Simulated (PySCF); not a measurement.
**C7H8 (SMILES C1=CC=CCC=C1): levels of theory compared**

We compute a comparison of 6 runs (BLYP/6-31G*, PBE/6-31G*, PBE0/6-31G*, TPSS/6-31G*, r2SCAN/6-31G*, revPBE/6-31G*) of C7H8. The job is set up through a Python script.

Program for the calculation: PySCF 2.14.0.

### Step 1. The molecule

C7H8: 15 atoms, total charge 0, spin state singlet. As SMILES, `C1=CC=CCC=C1`. Geometry: relaxed at PBE0-D4/def2-TZVP.

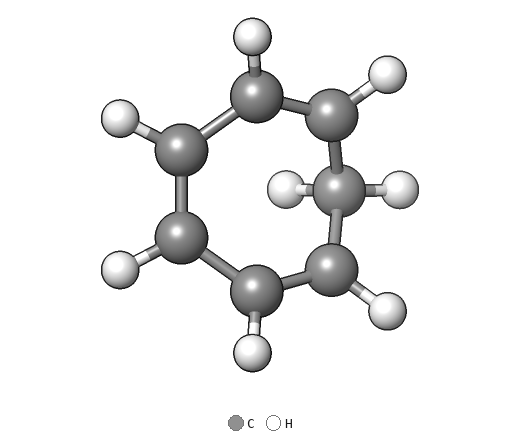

The structure, seen from a chosen angle (carbon grey, hydrogen white).

### Step 2. A single-point energy at BLYP/6-31G(d) (spherical functions) (run 1)

File mol.xyz:

```xyz
15

C     -0.835120    -0.078770     1.392580
C      0.472550    -0.428390     1.495360
C      1.333660    -0.768530     0.397280
C      1.245670    -0.249970    -0.838600
C      0.327950     0.892080    -1.137990
C     -1.067850     0.368570    -1.020440
C     -1.580730     0.010660     0.168220
H     -1.400940     0.004360     2.316380
H      0.863310    -0.601020     2.494350
H      2.093760    -1.520590     0.591580
H      1.859820    -0.655060    -1.636960
H      0.516290     1.305270    -2.128780
H      0.482450     1.687460    -0.398080
H     -1.678030     0.290820    -1.915020
H     -2.632790    -0.256880     0.220090
```

File input.py:

```python
# cycloheptatriene
from pyscf import gto, dft

mol = gto.M(
    atom='mol.xyz',
    basis='6-31g*',
    spin=0,
    max_memory=1860,
    verbose=3,
)

calc0 = dft.RKS(mol, xc='blyp')
calc0.conv_tol = 1e-10
calc0.grids.level = 5
calc0.kernel()
if not calc0.converged:
    calc0 = calc0.newton().run(calc0.mo_coeff, calc0.mo_occ)

e_final = calc0.e_tot
print(f'total energy: {e_final:.8f} hartree')
```

Started as:

```bash
OMP_NUM_THREADS=1 python input.py
```

What it wrote:

```text
converged SCF energy = -271.357068750368
total energy: -271.35706875 hartree
```

It took 44 s on 1 thread of Intel Xeon at 2.70GHz, shared host; peak memory 0.63 GiB.

### Step 3. A single-point energy at PBE/6-31G(d) (spherical functions) (run 2)

File run.py:

```python
from pyscf import gto, dft

mol = gto.M(
    atom='''
C     -1.578148    -0.148854     2.631595
C      0.892990    -0.809540     2.825821
C      2.520252    -1.452311     0.750750
C      2.353975    -0.472375    -1.584724
C      0.619736     1.685787    -2.150489
C     -2.017944     0.696496    -1.928352
C     -2.987147     0.020144     0.317890
H     -2.647393     0.008239     4.377324
H      1.631419    -1.135763     4.713638
H      3.956633    -2.873499     1.117924
H      3.514550    -1.237884    -3.093406
H      0.975647     2.466603    -4.022811
H      0.911698     3.188837    -0.752262
H     -3.171017     0.549570    -3.618863
H     -4.975252    -0.485433     0.415910
''',
    max_memory=1860,
    basis='6-31g*',
    verbose=4,
    unit='bohr',
)

mf = dft.RKS(mol, xc='pbe')
mf.conv_tol = 1e-10
mf.grids.level = 5
mf.kernel()
if not mf.converged:
    mf = mf.newton().run(mf.mo_coeff, mf.mo_occ)

e_final = mf.e_tot
print('E(%s) = %.9f' % ('PBE', e_final))
```

Started as:

```bash
OMP_NUM_THREADS=1 python run.py
```

What it wrote:

```text
PySCF version 2.14.0

[... 88 lines left out ...]
converged SCF energy = -271.132871637425
E(PBE) = -271.132871637
```

Wall time 42 s (1 thread of Intel Xeon at 2.70GHz, shared host); peak memory 0.63 GiB.

Runs 3 to 5 aren't shown in full; the table further down has their settings and results.

### Step 4. The energy at revPBE/6-31G(d) (spherical functions) (run 6)

File job.py:

```python
from pyscf import gto, dft

mol = gto.M(
    atom='''
C       -0.835120      -0.078770       1.392580
C        0.472550      -0.428390       1.495360
C        1.333660      -0.768530       0.397280
C        1.245670      -0.249970      -0.838600
C        0.327950       0.892080      -1.137990
C       -1.067850       0.368570      -1.020440
C       -1.580730       0.010660       0.168220
H       -1.400940       0.004360       2.316380
H        0.863310      -0.601020       2.494350
H        2.093760      -1.520590       0.591580
H        1.859820      -0.655060      -1.636960
H        0.516290       1.305270      -2.128780
H        0.482450       1.687460      -0.398080
H       -1.678030       0.290820      -1.915020
H       -2.632790      -0.256880       0.220090
''',
    charge=0,
    verbose=3,
    basis='6-31g*',
    spin=0,
    max_memory=1860,
)

calc0 = dft.RKS(mol)
calc0.xc = 'revpbe'
calc0.grids.level = 5
calc0.conv_tol = 1e-10
calc0.kernel()
if not calc0.converged:
    calc0 = calc0.newton().run(calc0.mo_coeff, calc0.mo_occ)

e_tot = calc0.e_tot
print('Final energy', e_tot)
```

Started as:

```bash
OMP_NUM_THREADS=1 python job.py
```

What it wrote:

```text
converged SCF energy = -271.423255276446
Final energy -271.4232552764464
```

Run time: 44 s. Hardware: 1 thread of Intel Xeon at 2.70GHz, shared host; peak memory 0.63 GiB.

### Step 5. The series

| run | level | energy (Eh) | dipole moment (D) | HOMO energy (eV) | LUMO energy (eV) | wall time |
| --- | --- | --- | --- | --- | --- | --- |
| 1 | BLYP/6-31G* (spherical functions) | -271.357069 | 0.29 | -4.87 | -1.19 | 44 s |
| 2 | PBE/6-31G* (spherical functions) | -271.132872 | 0.30 | -5.09 | -1.41 | 42 s |
| 3 | PBE0/6-31G* (spherical functions) | -271.172104 | 0.31 | -6.11 | -0.53 | 38 s |
| 4 | TPSS/6-31G* (spherical functions) | -271.554117 | 0.31 | -5.10 | -1.27 | 86 s |
| 5 | r2SCAN/6-31G* (spherical functions) | -271.330330 | 0.33 | -5.30 | -1.34 | 90 s |
| 6 | revPBE/6-31G* (spherical functions) | -271.423255 | 0.30 | -5.04 | -1.35 | 44 s |

### Step 6. Summary of results

| quantity | value |
| --- | --- |
| run 6: total energy | -271.42326 Eh |
| run 6: dipole moment | 0.30 D |
| run 6: HOMO energy | -5.04 eV |
| run 6: LUMO energy | -1.35 eV |
| run 6: HOMO–LUMO gap | 3.69 eV |

What this shows: The dipole moment (its size) runs from 0.29 D (BLYP/6-31G*) to 0.33 D (r2SCAN/6-31G*). The HOMO–LUMO gap runs from 3.67 eV (BLYP/6-31G*) to 5.57 eV (PBE0/6-31G*). Totals of different functionals can't be ranked against each other. All runs together took 5.7 min, the longest 90 s.
